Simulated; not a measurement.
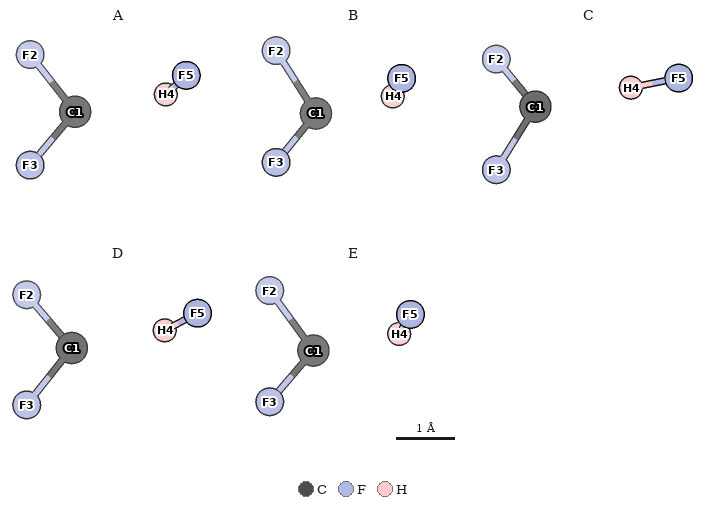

5 geometries from one relaxation of CHF3 (started from a transition state, displaced along its imaginary mode), in shuffled order. A ball-and-stick model, seen at a tilt.

Computed with RKS PBE0-D4/def2-TZVP. (force threshold 0.005 eV/Å; at most 200 steps)

Put them in the order of the run, from the start to the converged end.

B, E, A, D, C. They are steps 0, 1, 2, 3, 10, at +16.1 kcal/mol, +5.12 kcal/mol, +2.81 kcal/mol, +2.01 kcal/mol relative to the last. The energy falls by 16.1 kcal/mol in 8 accepted moves (10 points after the start). Largest force component: 6 eV/Å at the start, 0.00093 eV/Å at the end. The line search rejected the trial steps at points 4, 7 of the run, counted from 0. F5 moves most after the best rigid fit: 0.73 Å. Largest moves by element: F 0.73 Å, C 0.42 Å, H 0.41 Å. Near-neighbour distances that change, for instance: C1–H4 1.551 → 1.874 Å, H4–F5 0.861 → 0.941 Å, C1–F2 1.288 → 1.283 Å.

The PBE0-D4/def2-TZVP run behind this (5 atoms in its input) needed 17 s of wall time on 2 threads (processor not recorded). Launch command: `dft run in.yaml --threads 2 --pin off --events-out ev --progress --plain --max-ram 4352MiB`. The program was a development build.
